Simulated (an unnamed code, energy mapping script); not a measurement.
# TlCrCl3 in a distorted perovskite structure: J from the energies of magnetic orders (octahedra turned by 6°)

How strongly do the moments of TlCrCl3 in a distorted perovskite structure couple under PBEsol+U (3.32 eV)? The plan is to run several orders and fit a Heisenberg model.

Main program and level: unnamed code; PBEsol with U = 3.32 eV on Cr d, ortho-atomic projectors; plane waves, U on orthogonalised atomic orbitals unless named otherwise, collinear spin, no spin–orbit coupling.

## (1) Starting point

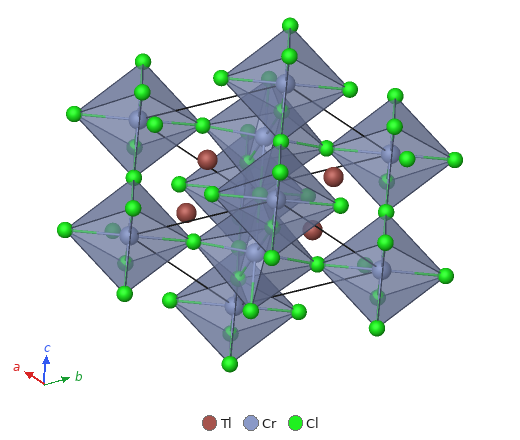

The starting structure, seen from a free direction (thallium brown, chromium light blue, chlorine green). Some periodic images of atoms are drawn too.

Coordinates:

```cif
data_structure
_symmetry_space_group_name_H-M 'P4/mbm'
_symmetry_Int_Tables_number 127
_cell_length_a 6.9054
_cell_length_b 6.9054
_cell_length_c 4.9097
_cell_angle_alpha 90.000
_cell_angle_beta 90.000
_cell_angle_gamma 90.000
_cell_volume 234.12
loop_
_atom_site_label
_atom_site_type_symbol
_atom_site_symmetry_multiplicity
_atom_site_Wyckoff_symbol
_atom_site_fract_x
_atom_site_fract_y
_atom_site_fract_z
_atom_site_occupancy
Tl1 Tl 2 c 0.00000 0.50000 0.50000 1
Cr1 Cr 2 a 0.00000 0.00000 0.00000 1
Cl1 Cl 2 b 0.00000 0.00000 0.50000 1
Cl2 Cl 4 g 0.27628 0.22372 0.00000 1
```

This cell was built for the study (perovskite prototype, lattice guessed from radii), not taken from an experiment; the compound need not form in this structure.

The parent cell was relaxed beforehand in the unnamed code under PBEsol with U = 3.15 eV on Cr d, ortho-atomic projectors, from parallel moments.

This cell differs from the relaxed one by: octahedra turned by 6°. The bonds from the magnetic cation to the anions keep their length, so the cell shrinks in the plane.

A Hubbard U penalises fractional filling of the shell. It raises the cost of virtual hops to the neighbours, so couplings that rest on such hops usually weaken.

## (2) Seed run in the crystal's own cell

A corrected shell can settle in several orbital fillings. One parallel run, with an occupation width a fifth wider than the orders use, therefore is to supply the occupation matrices. All orders start from them.

Input file input.yaml:

```yaml
crystal:
  lattice:
    - [4.8828402309, 4.8828402309, 0.0]
    - [-4.8828402309, 4.8828402309, 0.0]
    - [0.0, 0.0, 4.90973628]
  atoms:
    - { symbol: Tl, position: [0.0, 0.5, 0.5] }
    - { symbol: Tl, position: [0.5, 0.0, 0.5] }
    - { symbol: Cr, position: [0.0, 0.0, 0.0], spin: 3.0 }
    - { symbol: Cr, position: [0.5, 0.5, 0.0], spin: 3.0 }
    - { symbol: Cl, position: [0.0, 0.0, 0.5] }
    - { symbol: Cl, position: [0.5, 0.5, 0.5] }
    - { symbol: Cl, position: [0.276276059, 0.223723941, 0.0] }
    - { symbol: Cl, position: [0.723723941, 0.776276059, 0.0] }
    - { symbol: Cl, position: [0.223723941, 0.723723941, 0.0] }
    - { symbol: Cl, position: [0.776276059, 0.276276059, 0.0] }
magnetization:
  spin_polarized: true
kpoints:
  mp_grid: { grid: [5, 5, 8] }
hamiltonian:
  xc: pbesol
  hubbard:
    sites: [{ species: Cr, l: d, u_eff: 3.32 }]
    projectors: ortho-atomic
scf:
  occupations: { method: fermi_dirac, width: 0.06 }
output:
  eigenvalues: true
```

Launch:

```
> dft run input.yaml --threads 4 --pin off --max-ram 8192MiB --backend cpu --events-out ev --progress --plain --runs-dir out
```

Numbers of over 12 decimals in the logs are rounded to 6 here.

The program printed:

```text
Engine: dft, aarch64-unknown-linux-gnu
Pseudopotentials: kind: paw
Pseudopotential: Tl, paw, valence charge 13, recommended cutoff 420 eV (normal), Tl.paw
Pseudopotential: Cr, paw, valence charge 14, recommended cutoff 420 eV (normal), Cr.paw
Pseudopotential: Cl, paw, valence charge 7, recommended cutoff 420 eV (normal), Cl.paw
Functional definition: PBEsol
  exchange = pbesol_x
  correlation = pbesol_c
Crystal: 10 atoms, lattice volume = 234.117 Å³
Basis set: ecut = 420 eV, 4605 PW (Γ)
Bands: 62, of which v1, the nominal top of the filled ones, is band 48 counted from 1 (47 counted from 0)
Symmetry: 16 space group operations
Space group: P4/mbm (ITA 127), of the structure as read, at distance tolerance 6.2e-5 Å
Magnetic group: BNS 127.387 (UNI 1047), of the structure as read, at distance tolerance 6.2e-5 Å
k-points: 30 of 200
Non-local potential: Tl, projectors of the file, l = 0: 2, l = 1: 2, l = 2: 2, l = 3: 1
Non-local potential: Cr, projectors of the file, l = 0: 3, l = 1: 2, l = 2: 3, l = 3: 1
Non-local potential: Cl, projectors of the file, l = 0: 2, l = 1: 2, l = 2: 2
PAW form: soft (Blöchl's): semilocal exchange-correlation on the pseudo side does not see the compensation charge
PAW frozen core: Tl, regenerated for the run's functional, and the local potential with it (the file was generated under x = pbe(κ = 0.804, μ = 0.219515), c = pbe(β = 0.066725))
PAW frozen core: Cr, regenerated for the run's functional, and the local potential with it (the file was generated under x = pbe(κ = 0.804, μ = 0.219515), c = pbe(β = 0.066725))
PAW frozen core: Cl, regenerated for the run's functional, and the local potential with it (the file was generated under x = pbe(κ = 0.804, μ = 0.219515), c = pbe(β = 0.066725))
PAW one-centre angular grid: Tl, 590 points (default); XC on 64 Gauss nodes
PAW one-centre angular grid: Cr, 590 points (default); XC on 64 Gauss nodes
PAW one-centre angular grid: Cl, 110 points (default); XC on 64 Gauss nodes
Initial density: superposition of atomic densities (chi_scale 0.1, normalization cell, long waves kept (reshape's long-wave potential 0.02 eV rms))
Starting moments: Σ|m| = 6 μB on 2 of 10 sites
Initial wavefunctions: pseudopotential atomic-orbital guess
Functional: x = pbesol(κ = 0.804, μ = 0.123457), c = pbesol(β = 0.046)
SCF iter   1: F=—  HF=-35661.959620 eV  |F-HF|=—  |Δ(HF+E_count)|=         —  Δρ=4.85e-2 (↑4.85e-2 ↓2.32e-2)  dr2=9.37e0  dr2_m=1.55e0  M=8.000 μB ∫|m|=8.561 μB  β_m=1.00  ethr=3.10e-3  ⟨swp⟩=7.1  Hψ=14108  notcnv=0  defer=13
preconditioner: auto → Kerker (q_TF=auto, 2.352 Å⁻¹)  [metal: Δε(μ)=0.076 eV  Ē_g=10.715 eV  σ=0.060 eV  W_gap=0.29  n_scr=46 (ndim 8)  ℏωp=21.7 eV  f_vac=0.000  D(μ)=1.75/eV (n_scr^D=4)]
[...]
spin=Collinear: Kerker preconditioning applied to the charge; magnetization (m = ρ↑ − ρ↓) channel mixes plain (no charge-response kernel on spin).
[...]
an SCF along what the orbitals of the run's state read of its open shells (or to have them read: on a GPU, or by another smearing), with 8 of the crystal's symmetry operations given up (45 k-points in place of 30), reached no lower state that the run goes on to. This is no proof of a minimum
[...]
spin=Collinear: Kerker preconditioning applied to the charge; magnetization (m = ρ↑ − ρ↓) channel mixes plain (no charge-response kernel on spin).
[...]
an SCF along what the orbitals of the run's state read of its open shells (or to have them read: on a GPU, or by another smearing), with 8 of the crystal's symmetry operations given up (45 k-points in place of 30), reached no lower state that the run goes on to. This is no proof of a minimum
SCF converged after 14 iterations
Magnetization: 8.0000 μB (52.0000 up, 44.0000 down)
Absolute magnetization: 8.6080 μB (∫|ρ↑−ρ↓|, with the PAW one-centre terms)
Spin contamination: 0.1560 ħ² per cell (⟨S²⟩ above its minimum at these occupations)
Per-site moments (μB) at R_I (Å): [(0.00432181, 1.355601), (0.00432181, 1.355601), (3.544498, 1.01263310775), (3.544498, 1.01263310775), (-0.031753, 1.01263310775), (-0.031753, 1.01263310775), (-0.030897, 1.012633), (-0.030897, 1.012633), (-0.030897, 1.012633), (-0.030897, 1.012633)]
Free energy (F): -35661.072712 eV
Harris-Foulkes:  -35661.072712 eV  (|F-HF|=2.26e-9)
Internal energy: -35661.053635 eV  (E = F + TS)
E sigma→0 (E₀):  -35661.063174 eV
Entropy (-TS):   -0.019077 eV (-1.908 meV/atom)
Fermi energy:    6.628446 eV
--- Per-component energies (eV) ---
  E_band       = -725.879023
  E_kinetic    = 2311.499402
  E_local      = -7603.539488  (includes V_loc(G=0)·N_el)
  E_nonlocal   = 988.905380
  E_hartree    = 2981.768814
  E_xc         = -1366.152892
  E_vxc        = -1361.049980  (∫ρ·V_xc dr)
  E_hubbard    = 2.580157  (on-site DFT+U / exact-exchange correction)
  E_vhub       = -10.357370  (the Hubbard potential's part of the band-sum identity)
  E_paw        = -26225.736201  (= ΣΔE_a)
  E_vpaw       = -1014.868084  (= ΣTr[D̂ρ^β])
  E_aug_tail   = 0.001315  (compensation charges beyond the density's cutoff)
  E_ewald      = -6751.247245
  E_core_change = 0.867122  (= ΣΔE_core)
  E_smearing   = -0.019077  (= −TS)
  E_closure    = 0.000000  (closes the sum)
  Σ components = -35661.072712   (vs F -35661.072712, Δ=0.00e0)
--- Band table (eV; the first three rows and the last of 60) ---
  k-point 0 ↑: bands = [... 44 lower, 3.8845, 3.8845, 4.4103, 4.9735, 4.9735, 5.1864, 5.5410, 5.5888, ... 10 higher]
  k-point 1 ↑: bands = [... 44 lower, 4.1470, 4.1470, 4.4220, 4.9433, 4.9433, 5.1277, 5.5528, 5.8393, ... 10 higher]
  k-point 2 ↑: bands = [... 44 lower, 4.4420, 4.5370, 4.5370, 4.8816, 4.8816, 4.9953, 5.5080, 6.2784, ... 10 higher]
  k-point 29 ↓: bands = [... 44 lower, 9.5309, 9.5841, 10.1069, 10.1829, 10.3012, 10.3174, 10.3432, 10.3601, ... 10 higher]
Occupation matrices written to <dir>
```

Elapsed: 5.1 min, on 4 threads of Arm Neoverse V2, shared host; peak memory 3.5 GiB.

Numbers from this step:

```
final state                       : ferromagnetic
electrons in the corrected shells : 4.674, 4.674 e
largest moment                    : 3.545 μB
```

## (3) Order 1: parallel, cell A of 10 atoms

The parallel order is the zero of energy for this cell and mesh.

This run holds the same structure in another cell (a 6.905 → 4.910 Å, c 4.910 → 6.905 Å).

Input file input.yaml:

```yaml
crystal:
  lattice:
    - [0.0, 0.0, 4.90973628]
    - [4.8828402309, 4.8828402309, 0.0]
    - [-4.8828402309, 4.8828402309, 0.0]
  atoms:
    - { symbol: Tl, position: [0.5, 0.0, 0.5] }
    - { symbol: Tl, position: [0.5, 0.5, 0.0] }
    - { symbol: Cr, position: [0.0, 0.0, 0.0], spin: 3.0 }
    - { symbol: Cr, position: [0.0, 0.5, 0.5], spin: 3.0 }
    - { symbol: Cl, position: [0.5, 0.0, 0.0] }
    - { symbol: Cl, position: [0.5, 0.5, 0.5] }
    - { symbol: Cl, position: [0.0, 0.276276059, 0.223723941] }
    - { symbol: Cl, position: [0.0, 0.723723941, 0.776276059] }
    - { symbol: Cl, position: [0.0, 0.223723941, 0.723723941] }
    - { symbol: Cl, position: [0.0, 0.776276059, 0.276276059] }
magnetization:
  spin_polarized: true
kpoints:
  mp_grid: { grid: [8, 5, 5] }
hamiltonian:
  xc: pbesol
  hubbard:
    sites:
      - { species: Cr, l: d, u_eff: 3.32 }
      - { site: 2, l: d, u_eff: 3.32, starting_ns: [{ spin: up, occupation_matrix: cr3_major }, { spin: down, occupation_matrix: cr3_minor }] }
      - { site: 3, l: d, u_eff: 3.32, starting_ns: [{ spin: up, occupation_matrix: cr4_major }, { spin: down, occupation_matrix: cr4_minor }] }
    projectors: ortho-atomic
    occupation_matrices:
      cr3_major:
        matrix:
          - [0.656, 0.0, 0.0, 0.0, 0.0]
          - [0.0, 0.993, 0.0, 0.0, 0.0]
          - [0.0, 0.0, 0.993, 0.0, 0.0]
          - [0.0, 0.0, 0.0, 0.708, 0.068]
          - [0.0, 0.0, 0.0, 0.068, 0.977]
      cr3_minor:
        matrix:
          - [0.114, 0.0, 0.0, 0.0, 0.0]
          - [0.0, 0.04, 0.0, 0.0, 0.0]
          - [0.0, 0.0, 0.04, 0.0, 0.0]
          - [0.0, 0.0, 0.0, 0.112, -0.013]
          - [0.0, 0.0, 0.0, -0.013, 0.042]
      cr4_major:
        matrix:
          - [0.656, 0.0, 0.0, 0.0, 0.0]
          - [0.0, 0.993, 0.0, 0.0, 0.0]
          - [0.0, 0.0, 0.993, 0.0, 0.0]
          - [0.0, 0.0, 0.0, 0.708, -0.068]
          - [0.0, 0.0, 0.0, -0.068, 0.977]
      cr4_minor:
        matrix:
          - [0.114, 0.0, 0.0, 0.0, 0.0]
          - [0.0, 0.04, 0.0, 0.0, 0.0]
          - [0.0, 0.0, 0.04, 0.0, 0.0]
          - [0.0, 0.0, 0.0, 0.112, 0.013]
          - [0.0, 0.0, 0.0, 0.013, 0.042]
scf:
  occupations: { method: fermi_dirac, width: 0.05 }
output:
  eigenvalues: true
```

The program printed:

```text
[...]
Crystal: 10 atoms, lattice volume = 234.117 Å³
Basis set: ecut = 420 eV, 4605 PW (Γ)
Bands: 62, of which v1, the nominal top of the filled ones, is band 48 counted from 1 (47 counted from 0)
Symmetry: 16 space group operations
[...]
k-points: 30 of 200
[...]
Starting moments: Σ|m| = 6 μB on 2 of 10 sites
[...]
SCF iter   1: F=—  HF=-35662.470614 eV  |F-HF|=—  |Δ(HF+E_count)|=         —  Δρ=4.60e-2 (↑4.60e-2 ↓2.36e-2)  dr2=8.16e0  dr2_m=1.52e0  M=8.000 μB ∫|m|=8.526 μB  β_m=1.00  ethr=3.10e-3  ⟨swp⟩=7.1  Hψ=14010  notcnv=0  defer=10
[...]
SCF iter  14: F=-35661.069751 eV  HF=-35661.069751 eV  |F-HF|=4.15e-9  |Δ(HF+E_count)|=   1.82e-8  Δρ=2.17e-6 (↑2.17e-6 ↓8.97e-7)  dr2=1.86e-8  dr2_m=1.54e-9  M=8.000 μB ∫|m|=8.613 μB  ethr=8.30e-11  ⟨swp⟩=1.0  Hψ=10097  notcnv=0
SCF 1 converged in 14 iterations: F = -35661.069751 eV  dr2 = 1.86e-8
[...]
SCF converged after 14 iterations
an eigenvalue changed by more than its tolerance at an iteration that met the thresholds in force, so the SCF went on 1 time: the last check found none over its tolerance
Magnetization: 8.0000 μB (52.0000 up, 44.0000 down)
Absolute magnetization: 8.6081 μB (∫|ρ↑−ρ↓|, with the PAW one-centre terms)
[...]
Per-site moments (μB) at R_I (Å): [(0.00432523, 1.355601), (0.00432523, 1.355601), (3.544519, 1.01263310775), (3.544519, 1.01263310775), (-0.031862, 1.01263310775), (-0.031862, 1.01263310775), (-0.030855, 1.012633), (-0.030855, 1.012633), (-0.030855, 1.012633), (-0.030855, 1.012633)]
Free energy (F): -35661.069751 eV
[...]
Internal energy: -35661.056052 eV  (E = F + TS)
E sigma→0 (E₀):  -35661.062902 eV
Entropy (-TS):   -0.013699 eV (-1.370 meV/atom)
Fermi energy:    6.628738 eV
[...]
--- Specified on-site occupations, and those of the state reported ---
  electrons in the specified blocks: 9.3500 specified, 9.3482 found
  site 3 (l=d) ↑: largest change of an orbital's occupation 0.0020; electrons 4.3270 specified, 4.3264 found; spectral distance 0.0027
[...]
site 3 (l=d) ↓: largest change of an orbital's occupation 0.0005; electrons 0.3480 specified, 0.3477 found; spectral distance 0.0002
[...]
--- Band table (eV; the first three rows and the last of 60) ---
  k-point 0 ↑: bands = [... 44 lower, 3.8847, 3.8847, 4.4108, 4.9733, 4.9733, 5.1857, 5.5451, 5.5867, ... 10 higher]
  k-point 1 ↑: bands = [... 44 lower, 4.0745, 4.1580, 4.4275, 4.8965, 4.9038, 5.2229, 5.6139, 5.7964, ... 10 higher]
  k-point 2 ↑: bands = [... 44 lower, 4.3812, 4.3956, 4.6856, 4.6919, 4.7037, 5.0465, 5.7343, 5.8143, ... 10 higher]
  k-point 29 ↓: bands = [... 44 lower, 9.5308, 9.5840, 10.1071, 10.1838, 10.3020, 10.3173, 10.3445, 10.3600, ... 10 higher]
Occupation matrices written to <dir>
```

The job ended after 18 s (4 threads; peak memory 1.2 GiB).

Spin moment in the sphere by atom:

```tsv
atom	spin moment in the sphere (μB)
Tl1	0.00
Tl2	0.00
Cr3	3.54
Cr4	3.54
Cl5	-0.03
Cl6	-0.03
Cl7	-0.03
Cl8	-0.03
Cl9	-0.03
Cl10	-0.03
```

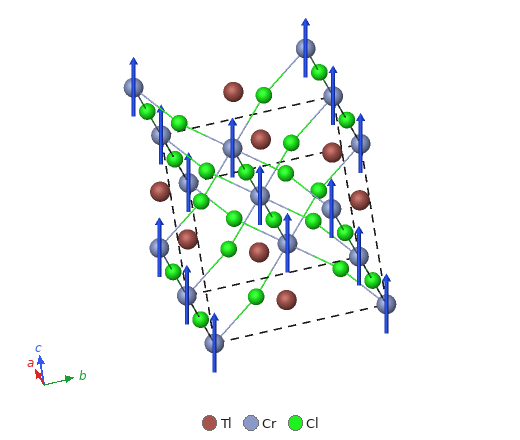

Spin moment in the sphere as arrows, the longest 3.54 μB. Up and down stand for the sign. Arrows give size and sign along the axis of quantisation, drawn up and down the page. 2×1×1 cells are drawn. Some periodic images of atoms are drawn too.

The run ends ferromagnetic.

## (4) Compensated +− start in cell A (10 atoms)

This order reverses 4 of the 4 neighbours at 4.88 Å, counted for an average magnetic atom.

Edit input.yaml of step 3 so:

```diff
@@ -9,3 +9,3 @@
     - { symbol: Cr, position: [0.0, 0.0, 0.0], spin: 3.0 }
-    - { symbol: Cr, position: [0.0, 0.5, 0.5], spin: 3.0 }
+    - { symbol: Cr, position: [0.0, 0.5, 0.5], spin: -3.0 }
     - { symbol: Cl, position: [0.5, 0.0, 0.0] }
@@ -26,3 +26,3 @@
       - { site: 2, l: d, u_eff: 3.32, starting_ns: [{ spin: up, occupation_matrix: cr3_major }, { spin: down, occupation_matrix: cr3_minor }] }
-      - { site: 3, l: d, u_eff: 3.32, starting_ns: [{ spin: up, occupation_matrix: cr4_major }, { spin: down, occupation_matrix: cr4_minor }] }
+      - { site: 3, l: d, u_eff: 3.32, starting_ns: [{ spin: up, occupation_matrix: cr4_minor }, { spin: down, occupation_matrix: cr4_major }] }
     projectors: ortho-atomic
```

The program printed:

```text
[...]
Crystal: 10 atoms, lattice volume = 234.117 Å³
Basis set: ecut = 420 eV, 4605 PW (Γ)
Bands: 62, of which v1, the nominal top of the filled ones, is band 48 counted from 1 (47 counted from 0)
Symmetry: 8 space group operations
[...]
k-points: 35 of 200
[...]
Starting moments: Σ|m| = 6 μB on 2 of 10 sites
Starting magnetic order: altermagnet, g-wave, planar spin-momentum locking; spin-degenerate planes through Γ normal to [0 0 1], [0 1 -1], [0 1 0], [0 1 1] of the run's lattice
[...]
SCF iter   1: F=—  HF=-35661.957191 eV  |F-HF|=—  |Δ(HF+E_count)|=         —  Δρ=3.57e-2 (↑3.57e-2 ↓3.57e-2)  dr2=8.16e0  dr2_m=1.38e0  M=0.000 μB ∫|m|=8.227 μB  β_m=1.00  ethr=3.10e-3  ⟨swp⟩=5.8  Hψ=15335  notcnv=0  defer=112
[...]
SCF iter  28: F=-35660.665403 eV  HF=-35660.665403 eV  |F-HF|=5.55e-8  |Δ(HF+E_count)|=   5.09e-9  Δρ=3.64e-6 (↑3.64e-6 ↓2.68e-6)  dr2=7.21e-8  dr2_m=1.01e-8  M=0.405 μB ∫|m|=8.141 μB  ethr=1.04e-10  ⟨swp⟩=9.6  Hψ=14306  notcnv=0
SCF 1 converged in 28 iterations: F = -35660.665403 eV  dr2 = 7.21e-8
[...]
SCF converged after 28 iterations
Magnetization: 0.4053 μB (48.2027 up, 47.7973 down)
Absolute magnetization: 8.1389 μB (∫|ρ↑−ρ↓|, with the PAW one-centre terms)
[...]
Per-site moments (μB) at R_I (Å): [(-0.000247647, 1.355601), (-0.000247647, 1.355601), (3.574390, 1.01263310775), (-3.308697, 1.01263310775), (-0.028900, 1.01263310775), (-0.010875, 1.01263310775), (0.022613, 1.012633), (0.022613, 1.012633), (0.022613, 1.012633), (0.022613, 1.012633)]
Free energy (F): -35660.665403 eV
[...]
Internal energy: -35660.649103 eV  (E = F + TS)
E sigma→0 (E₀):  -35660.657253 eV
Entropy (-TS):   -0.016300 eV (-1.630 meV/atom)
Fermi energy:    6.771620 eV
[...]
--- Specified on-site occupations, and those of the state reported ---
  electrons in the specified blocks: 9.3500 specified, 9.2402 found
[...]
--- Band table (eV; the first three rows and the last of 70) ---
  k-point 0 ↑: bands = [... 44 lower, 4.4449, 4.4557, 4.9119, 6.1114, 6.4924, 9.6778, 9.6877, 9.8197, ... 10 higher]
  k-point 1 ↑: bands = [... 44 lower, 4.4830, 4.5147, 5.0037, 6.2313, 6.5100, 9.6391, 9.7563, 9.8017, ... 10 higher]
  k-point 2 ↑: bands = [... 44 lower, 4.5370, 4.6020, 5.1019, 6.4286, 6.5352, 9.4435, 9.5059, 9.6948, ... 10 higher]
  k-point 34 ↓: bands = [... 44 lower, 4.5314, 4.9671, 5.0093, 6.9686, 7.1289, 9.5401, 9.5973, 10.1230, ... 10 higher]
Occupation matrices written to <dir>
```

Run time: 29 s. Hardware: 4 threads; peak memory 1.3 GiB.

Spin moment in the sphere by atom:

```tsv
atom	spin moment in the sphere (μB)
Tl1	0.00
Tl2	0.00
Cr3	3.57
Cr4	-3.31
Cl5	-0.03
Cl6	-0.01
Cl7	0.02
Cl8	0.02
Cl9	0.02
Cl10	0.02
```

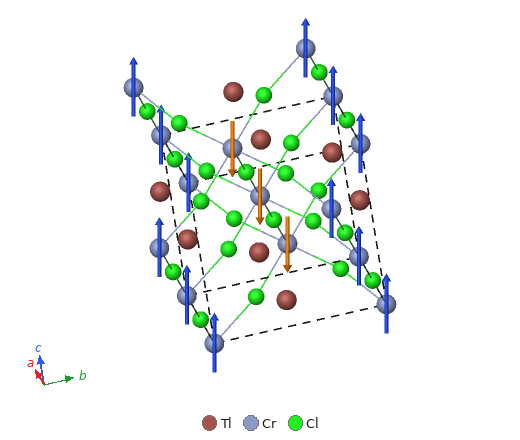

Spin moment in the sphere as arrows, the longest 3.57 μB. Up and down stand for the sign. Arrows give size and sign along the axis of quantisation, drawn up and down the page. The two directions have two colours. 2×1×1 cells are drawn. Some periodic images of atoms are drawn too.

The run ends ferrimagnetic, 202.82 meV a magnetic atom above the parallel order of its cell, a difference that unlike orbital or electronic states can set, not exchange alone (energies taken at zero occupation width, not the printed F).

## (5) Mapping onto a Heisenberg model

Each energy difference is a sum of couplings weighted by the pairs that the order reverses. A few near shells are fitted to the differences by least squares. Energies are those extrapolated to zero occupation width, not the free energies F.

The orders that converged (zero: parallel moments in the same cell):

```tsv
order	atoms	energy (meV a magnetic atom)	moments (μB)	moments kept as typed	opposed neighbours at 4.88 Å
parallel	10	0.00	3.54	yes	0
compensated +−	10	202.82	3.31 to 3.57	yes	4
```

Couplings from the energies, with E = −Σ J e·e over ordered pairs:

```tsv
pair	distance (Å)	neighbours	J (meV)
Cr–Cr	4.88	4	25.4
```

## (6) What came out

- couplings: not to be trusted

In words: Between the runs the occupations of the corrected shell change by more than 0.2 electrons in one orbital, or the parallel runs differ in their moments. Whether a run was caught in another orbital state or the shell answers to the reversal itself, the energy differences hold more than the exchange of fixed moments, so a Heisenberg reading is in doubt. The cell was built from a prototype and relaxed before the change was imposed without further relaxation; a distortion that needs a larger cell, or another structure that the compound may prefer, is not captured.

[Logs and program files are shortened in this print: banners, set-up blocks, solver, clock and traceback lines can be left out without a mark of their own.]

[Logs are printed without paths, hosts, clocks, repeated set-up lines and the standing remarks that a program may print on its own settings, such as how far it seeks lower states.]

[Hosts, paths, dates, database ids (printed as entryN), source tags and the programs' standing remarks are cut or masked in the printed files.]

[Where a cell is said to come from a database of computed structures, the database is the Materials Project.]
